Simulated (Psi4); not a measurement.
# [CHO3]− (bicarbonate): HF/STO-3G

Aim: the energy change on altering one bond length of [CHO3]− (bicarbonate) at HF/STO-3G, from 2 runs. Input form: a QCSchema input.

The results are computed with Psi4 1.11.

### Step 1. The system as given

[CHO3]− has 5 atoms, charge -1, and is taken as a singlet. SMILES: `O=C([O-])O`. The shape is that of a PBE0-D4/def2-TZVPD optimisation.

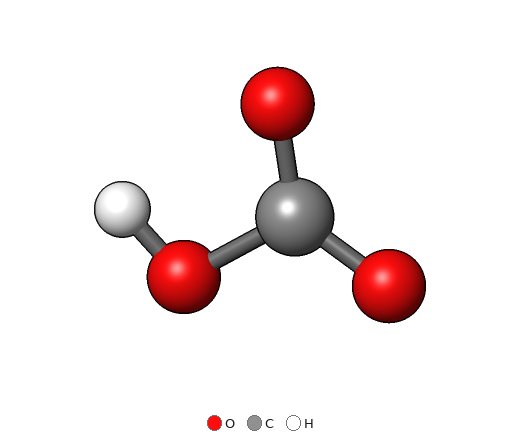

Viewed from a chosen angle; oxygen red, carbon grey, hydrogen white.

### Step 2. Energy and gradient at HF/STO-3G

File job.json:

```json
{
  "schema_name": "qcschema_input",
  "schema_version": 1,
  "molecule": {
    "schema_name": "qcschema_molecule",
    "schema_version": 2,
    "symbols": ["O", "C", "O", "O", "H"],
    "geometry": [0.30405693, -2.11800504, -1.26309294, 0.37662242, -0.57277599, 0.51362756, 1.1812678, -0.73264682, 2.68964719, -0.67671093, 1.83586893, -0.10582466, -1.18523623, 1.58774789, -1.83416818],
    "molecular_charge": -1,
    "molecular_multiplicity": 1,
    "fix_symmetry": "c1",
    "fix_com": true,
    "fix_orientation": true
  },
  "driver": "gradient",
  "model": {
    "method": "scf",
    "basis": "STO-3G"
  },
  "keywords": {
    "puream": true,
    "e_convergence": 1e-09,
    "d_convergence": 1e-08,
    "scf_type": "pk"
  }
}
```

On the command line:

```
$ psi4 --qcschema job.json -n 1 --memory 1600MB
```

stdout:

```text
Psi4 1.11 release

  ==> Input QCSchema <==

[... 24 lines left out ...]
                   'keywords': {'d_convergence': 1e-08, 'e_convergence': 1e-09, 'puream': True, 'scf_type': 'pk'},
[... 2 lines left out ...]
                   'protocols': {'error_correction': {'default_policy': True, 'policies': None},
[... 115 lines left out ...]
   @RHF iter SAD:  -257.33499089685080   -2.57335e+02   0.00000e+00
[... 2 lines left out ...]
   @RHF iter   3:  -259.33362565160644   -3.04429e-02   1.58639e-03 ADIIS/DIIS
[... 2 lines left out ...]
   @RHF iter   6:  -259.33476646865716   -2.73025e-06   2.96772e-05 DIIS
[... 2 lines left out ...]
   @RHF iter   9:  -259.33476685465723   -1.24356e-09   2.92429e-07 DIIS
[... 2 lines left out ...]
  Energy and wave function converged.
[... 30 lines left out ...]
    Nuclear Repulsion Energy =            113.4955340960809878
[... 2 lines left out ...]
    Total Energy =                       -259.3347668547145304
[... 16 lines left out ...]
 Dipole Z            :        -12.7350323           11.8134339           -0.9215984
[... 15 lines left out ...]
    Geometry (in Bohr), charge = -1, multiplicity = 1:

       Center              X                  Y                   Z               Mass
    ------------   -----------------  -----------------  -----------------  -----------------
         O            0.304056930000    -2.118005040000    -1.263092940000    15.994914619570
         C            0.376622420000    -0.572775990000     0.513627560000    12.000000000000
         O            1.181267800000    -0.732646820000     2.689647190000    15.994914619570
         O           -0.676710930000     1.835868930000    -0.105824660000    15.994914619570
         H           -1.185236230000     1.587747890000    -1.834168180000     1.007825032230

  Nuclear repulsion =  113.495534096080988

  ==> Basis Set <==

  Basis Set: STO-3G
    Blend: STO-3G
    Number of shells: 13
    Number of basis functions: 21
    Number of Cartesian functions: 21
    Spherical Harmonics?: true
    Max angular momentum: 1

  ==> DirectJKGrad: Integral-Direct SCF Gradients <==

    Gradient:                    1
    J tasked:                  Yes
    K tasked:                  Yes
    wK tasked:                  No
    Integrals threads:           1
    Schwarz Cutoff:          1E-12

  -Total Gradient:
     Atom            X                  Y                   Z
    ------   -----------------  -----------------  -----------------
       1        0.002686081267     0.020734713619     0.028821585669
       2       -0.000559138698     0.011012460190     0.009519594005
       3       -0.016855787972     0.000426284641    -0.048534246017
       4        0.003285941449    -0.035214197851    -0.026129658659
       5        0.011442903953     0.003040739401     0.036322725002

	total time  =          0 seconds =       0.00 minutes

    Psi4 run time: 0:00:00.92
```

The result, in JSON:

```text
{
 "driver": "gradient",
 "model": {
  "method": "scf",
  "basis": "STO-3G"
 },
 "success": true,
 "return_result": [0.0026860812667048248, 0.020734713618645373, 0.02882158566943116, -0.0005591386976167845, 0.011012460190270246, 0.009519594005217166, -0.016855787972008873, 0.0004262846407705953, -0.048534246017391425, 0.003285941449411571, -0.035214197851440476, -0.026129658658695987, 0.01144290395317328, 0.003040739401223791, 0.03632272500190309],
 "properties": {
  "calcinfo_nbasis": 21,
  "calcinfo_nmo": 21,
  "calcinfo_nalpha": 16,
  "calcinfo_nbeta": 16,
  "calcinfo_natom": 5,
  "nuclear_repulsion_energy": 113.49553409608099,
  "return_energy": -259.33476685471453,
  "return_gradient": [0.0026860812667048248, 0.020734713618645373, 0.02882158566943116, -0.0005591386976167845, 0.011012460190270246, 0.009519594005217166, -0.016855787972008873, 0.0004262846407705953, -0.048534246017391425, 0.003285941449411571, -0.035214197851440476, -0.026129658658695987, 0.01144290395317328, 0.003040739401223791, 0.03632272500190309],
  "scf_one_electron_energy": -596.3971029361289,
  "scf_two_electron_energy": 223.56680198533346,
  "scf_dipole_moment": [-0.6202421760179364, 0.8686718870706649, -0.9215984096910113],
  "scf_total_energy": -259.33476685471453,
  "scf_total_gradient": [0.0026860812667048248, 0.020734713618645373, 0.02882158566943116, -0.0005591386976167845, 0.011012460190270246, 0.009519594005217166, -0.016855787972008873, 0.0004262846407705953, -0.048534246017391425, 0.003285941449411571, -0.035214197851440476, -0.026129658658695987, 0.01144290395317328, 0.003040739401223791, 0.03632272500190309],
  "scf_iterations": 11
 }
}
```

It took 1.7 s on 1 thread of Intel Xeon 6975P-C (Granite Rapids), shared host; peak memory 0.18 GiB.

### Step 3. The distorted shape at the same level

File input.json:

```json
{
 "schema_name": "qcschema_input",
 "schema_version": 1,
 "molecule": {
  "schema_name": "qcschema_molecule",
  "schema_version": 2,
  "symbols": ["O", "C", "O", "O", "H"],
  "geometry": [0.24600644, -3.3541486, -2.68442399, 0.37662242, -0.57277599, 0.51362756, 1.1812678, -0.73264682, 2.68964719, -0.67671093, 1.83586893, -0.10582466, -1.18523623, 1.58774789, -1.83416818],
  "molecular_charge": -1,
  "molecular_multiplicity": 1,
  "fix_symmetry": "c1"
 },
 "driver": "gradient",
 "model": {
  "method": "hf",
  "basis": "STO-3G"
 },
 "keywords": {
  "puream": true,
  "e_convergence": 1e-09,
  "d_convergence": 1e-08,
  "scf_type": "pk",
  "scf_properties": ["QUADRUPOLE", "MULLIKEN_CHARGES", "LOWDIN_CHARGES"]
 }
}
```

On the command line:

```
$ psi4 --qcschema input.json -n 1 --memory 1600MB
```

stdout (excerpt; [...] marks lines left out):

```text
[...]
                   'protocols': {'error_correction': {'default_policy': True, 'policies': None},
[... 115 lines left out ...]
[...]
   @RHF iter   3:  -258.81325591927725   -7.63508e+00   2.69634e-02 DIIS/ADIIS
[...]
   @RHF iter  15:  -259.14476492803976   -7.45786e-11   6.32349e-08 DIIS
[...]
  Nuclear repulsion =   95.404033603946360
[...]
    Number of basis functions: 21
[...]
  -Total Gradient:
     Atom            X                  Y                   Z
    ------   -----------------  -----------------  -----------------
       1       -0.001885154299    -0.047183640360    -0.053290971861
       2       -0.012175964275     0.088579698735     0.054381955922
       3        0.004968808435    -0.013709064189     0.000550163879
       4       -0.002122990522    -0.029121124298    -0.035675071174
       5        0.011215300660     0.001434130111     0.034033923235
[...]
```

The result, in JSON:

```text
{
 "driver": "gradient",
 "model": {
  "method": "hf",
  "basis": "STO-3G"
 },
 "success": true,
 "return_result": [-0.0018851542988150552, -0.04718364035982506, -0.05329097186133021, -0.012175964274517184, 0.0885796987354876, 0.054381955921841085, 0.00496880843515099, -0.013709064188806783, 0.0005501638790090801, -0.0021229905219361453, -0.02912112429803243, -0.035675071174460726, 0.011215300659926208, 0.0014341301110860766, 0.034033923235252894],
 "properties": {
  "calcinfo_nbasis": 21,
  "calcinfo_nmo": 21,
  "calcinfo_nalpha": 16,
  "calcinfo_nbeta": 16,
  "calcinfo_natom": 5,
  "nuclear_repulsion_energy": 95.40403360394636,
  "return_energy": -259.14476492804204,
  "return_gradient": [-0.0018851542988150552, -0.04718364035982506, -0.05329097186133021, -0.012175964274517184, 0.0885796987354876, 0.054381955921841085, 0.00496880843515099, -0.013709064188806783, 0.0005501638790090801, -0.0021229905219361453, -0.02912112429803243, -0.035675071174460726, 0.011215300659926208, 0.0014341301110860766, 0.034033923235252894],
  "scf_one_electron_energy": -560.1854908379287,
  "scf_two_electron_energy": 205.6366923059403,
  "scf_dipole_moment": [-0.3025455947215323, 0.3547635829141038, -0.5193898006286191],
  "scf_total_energy": -259.14476492804204,
  "scf_total_gradient": [-0.0018851542988150552, -0.04718364035982506, -0.05329097186133021, -0.012175964274517184, 0.0885796987354876, 0.054381955921841085, 0.00496880843515099, -0.013709064188806783, 0.0005501638790090801, -0.0021229905219361453, -0.02912112429803243, -0.035675071174460726, 0.011215300659926208, 0.0014341301110860766, 0.034033923235252894],
  "scf_iterations": 17
 }
}
```

Run time: 1.6 s. Hardware: 1 thread of Intel Xeon 6975P-C (Granite Rapids), shared host; peak memory 0.18 GiB.

### Step 4. What came out

At HF/STO-3G:

| quantity | value |
| --- | --- |
| first shape: total energy | -259.33477 Eh |
| first shape: HOMO energy | 1.53 eV |
| first shape: LUMO energy | 18.75 eV |
| first shape: HOMO–LUMO gap | 17.22 eV |
| first shape: largest force on an atom | 2.642 eV/Å |
| distorted shape: total energy | -259.14476 Eh |
| distorted shape: HOMO energy | 2.31 eV |
| distorted shape: LUMO energy | 15.69 eV |
| distorted shape: HOMO–LUMO gap | 13.38 eV |
| distorted shape: largest force on an atom | 5.381 eV/Å |
| energy change with the O1–C2 bond stretched from 1.247 to 2.244 Å | 5.170 eV |

In words: One bond (distorted shape) is far stretched, which a spin-restricted single reference describes badly; a broken-symmetry solution may lie lower. With the O1–C2 bond stretched from 1.247 to 2.244 Å the energy rises by 5.17 eV (499 kJ/mol). The first shape isn't relaxed at this level, so the change isn't measured from a minimum. A restricted reference can't describe the breaking bond well at this length. The largest force (first shape) is 2.64 eV/Å: the shape isn't a stationary point for this species at this level. The HOMO of this anion lies above zero, so its frontier levels hang on the basis. The HOMO (first shape) lies at positive energy, 1.53 eV: the electron is unbound at this level or held by a compact basis; values depend on the basis. Mulliken charges (distorted shape) run from -0.45 on O3 to +0.12 on H5; they depend strongly on the basis.
